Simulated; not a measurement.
**C6H22Si6: density, localisation and related maps**

The calculation's input:

```
crystal:
  periodic: [false, false, false]
  atoms:
    - {symbol: Si, position_ang: [-1.650791, 0.601439, -2.859926]}
    - {symbol: Si, position_ang: [-1.614831, 0.578925, 1.666887]}
    - {symbol: Si, position_ang: [0.604642, -1.646121, -2.862813]}
    - {symbol: Si, position_ang: [0.586033, -1.614396, 1.665562]}
    - {symbol: Si, position_ang: [0.578677, 0.580603, -0.615966]}
    - {symbol: Si, position_ang: [0.611485, 0.611020, 3.922174]}
    - {symbol: C, position_ang: [-0.582241, -0.580381, -3.890074]}
    - {symbol: C, position_ang: [-0.465926, -0.468447, 0.575121]}
    - {symbol: C, position_ang: [-0.534918, 1.637567, -1.730654]}
    - {symbol: C, position_ang: [-0.569424, 1.633368, 2.844796]}
    - {symbol: C, position_ang: [1.638070, -0.528414, -1.732887]}
    - {symbol: C, position_ang: [1.637168, -0.566319, 2.844057]}
    - {symbol: H, position_ang: [-2.614039, -0.200465, -2.020173]}
    - {symbol: H, position_ang: [-2.470245, 1.492343, -3.760898]}
    - {symbol: H, position_ang: [-2.511252, -0.328625, 2.471921]}
    - {symbol: H, position_ang: [-2.505567, 1.454328, 0.818951]}
    - {symbol: H, position_ang: [-0.192849, -2.613542, -2.023660]}
    - {symbol: H, position_ang: [1.497457, -2.460958, -3.766082]}
    - {symbol: H, position_ang: [-0.317941, -2.514900, 2.470061]}
    - {symbol: H, position_ang: [1.464424, -2.501130, 0.816513]}
    - {symbol: H, position_ang: [1.479135, 1.483040, 0.197175]}
    - {symbol: H, position_ang: [-0.197456, -0.200707, 4.902233]}
    - {symbol: H, position_ang: [1.518160, 1.520207, 4.715412]}
    - {symbol: H, position_ang: [-1.234704, -1.234429, -4.507783]}
    - {symbol: H, position_ang: [0.022468, 0.027430, -4.599818]}
    - {symbol: H, position_ang: [-1.116109, -1.120539, -0.053263]}
    - {symbol: H, position_ang: [-1.159806, 2.320208, -1.116247]}
    - {symbol: H, position_ang: [0.113401, 2.279944, -2.367109]}
    - {symbol: H, position_ang: [-1.236944, 2.233733, 3.499702]}
    - {symbol: H, position_ang: [0.027633, 2.353668, 2.243660]}
    - {symbol: H, position_ang: [2.323028, -1.152011, -1.119746]}
    - {symbol: H, position_ang: [2.278051, 0.122699, -2.368906]}
    - {symbol: H, position_ang: [2.239590, -1.232391, 3.498551]}
    - {symbol: H, position_ang: [2.355651, 0.033243, 2.243236]}
basis:
  gaussian: {orbitals: def2-TZVP, fitting: {mean_field: def2-universal-jkfit}, initial_orbitals: start.molden}
hamiltonian: {xc: pbe0, dispersion: d4}
scf: {omitted_lower_state_checks: [starts]}
output: {orbitals: {seedname: orbitals}}
```

Run with:

```sh
dft run in.yaml --threads 2 --pin off --events-out ev --progress --plain --max-ram 32768MiB --backend cuda --devices 0, --max-vram 18GiB
```

Geometry: PBE-D4/def2-SVP.

All numbers below come from RKS PBE0-D4/def2-TZVP.

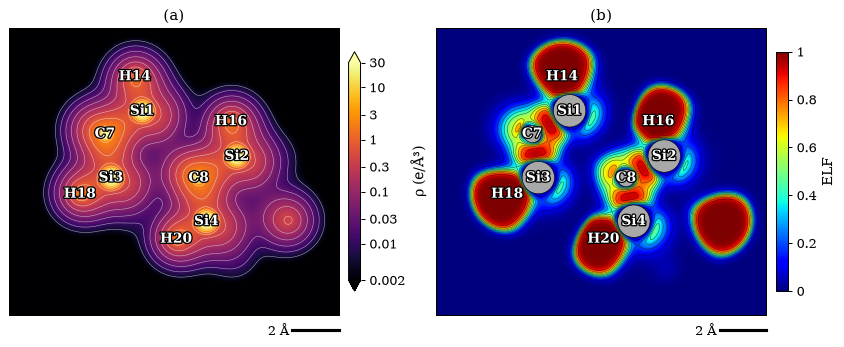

Figure 1. (a) total electron density; (b) electron localisation function on the plane of atoms C7, Si3 and H18. Grey discs cover the atomic cores in the ELF map.

### Describe what can be read from this map.

- Atoms in the plane: Si, C and H.
- C–Si (1.90 Å): the density is about 0.91 e/Å³ at the midpoint; the ELF peaks at about 0.95 between the atoms (a shared electron pair).
- Si–H (1.51 Å): ρ is about 0.78 e/Å³ halfway; the ELF climbs to about 1 towards the hydrogen, as it does in any bond to H.

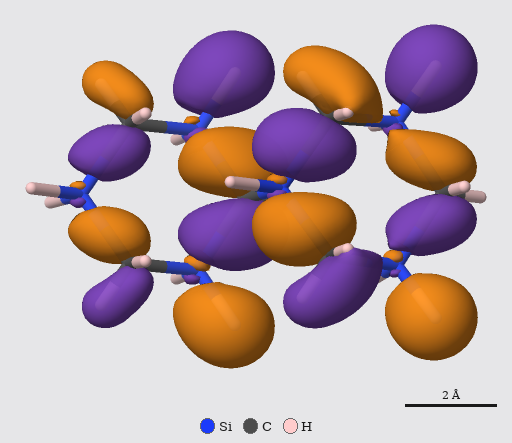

Figure 2. The HOMO at ±0.06 Å⁻³ᐟ² (orange and purple are the two phases), seen across its widest extent.

### What is the character of this orbital?

It lies mainly on C8 (about 15 %), C9 (about 10 %), C11 (about 10 %), Si5 (about 10 %), Si2 (about 5 %) and Si4 (about 5 %). Its energy is −7.95 eV.

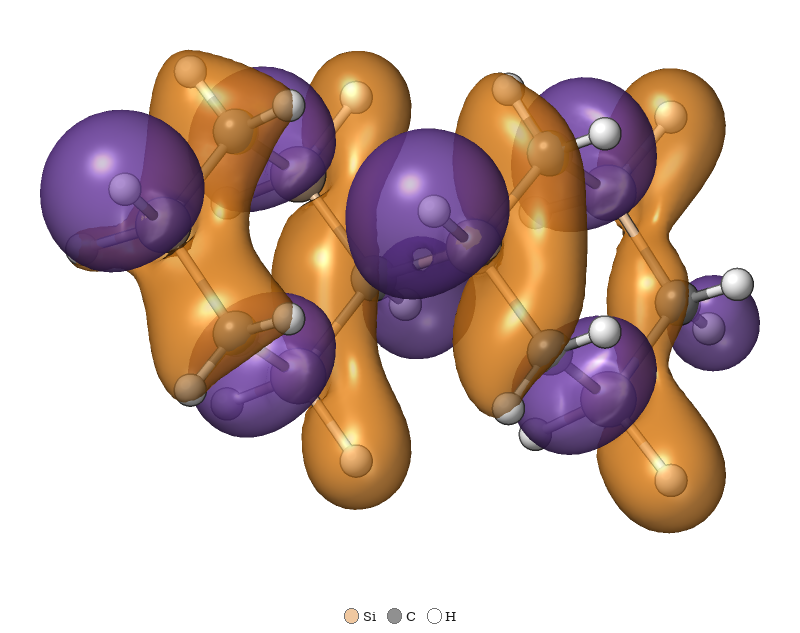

Figure 3. The HOMO−1 at ±0.05 Å⁻³ᐟ² (orange and purple are the two phases), seen at a tilt.

### Where does this orbital lie, and at what energy?

It lies mainly on Si5 (about 10 %), C9 (about 10 %), C11 (about 10 %), H21 (about 10 %), H23 (about 5 %), C10 (about 5 %) and C12 (about 5 %). Its energy is −8.15 eV.

The PBE0-D4/def2-TZVP single point behind this (34 atoms in its input) took 6 s of wall time on one NVIDIA H100 GPU, with 2 threads of AMD EPYC 7R13. The host and GPU were shared with other jobs. The program was a development build.
